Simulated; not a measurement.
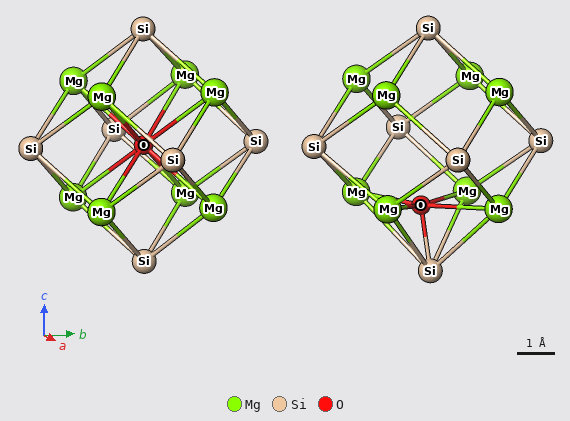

Two geometries of a defect cell of composition Mg$_{64}$Si$_{32}$O, drawn at one scale. One is the start of a relaxation, the other its converged end. Style: ball-and-stick. Shown: the atoms within 4.2 Å of the atom that moves most (axes of the cell of the calculation (origin shifted)), slightly off an axis.

All numbers below come from DFT, PBEsol, PAW, plane waves. Settings: plane-wave cutoff 420 eV; k-point mesh 1 × 1 × 1; mesh shifted by (0.25, 0.25, 0.25); no spin polarisation; atoms relaxed in a fixed cell; force threshold 0.03 eV/Å; at most 80 steps.

Question: Which of the two is the end point?

Answer: The right one is the relaxed one. After 14 geometry steps the energy has fallen by 3.276 eV per cell of the calculation. Largest force component: 0.7 eV/Å at the start, 0.019 eV/Å at the end. The largest move is that of the O atom, 1.67 Å roughly along −c. By element the largest moves are O 1.67 Å, Si 0.26 Å, Mg 0.15 Å. The lattice vectors keep their values. Near-neighbour distances that change, for instance: O–Si 3.174 → 1.796 Å, Mg–O 2.739 → 4.085 Å, Mg–O 2.733 → 3.978 Å, Mg–O 2.788 → 3.978 Å. New near contacts form, among them: O–Si (3.17 → 1.80 Å). The run took 30 s on 1 × NVIDIA H100 80GB HBM3 with 4 threads of AMD EPYC 7R13 Processor, peak memory 1.5 GiB.
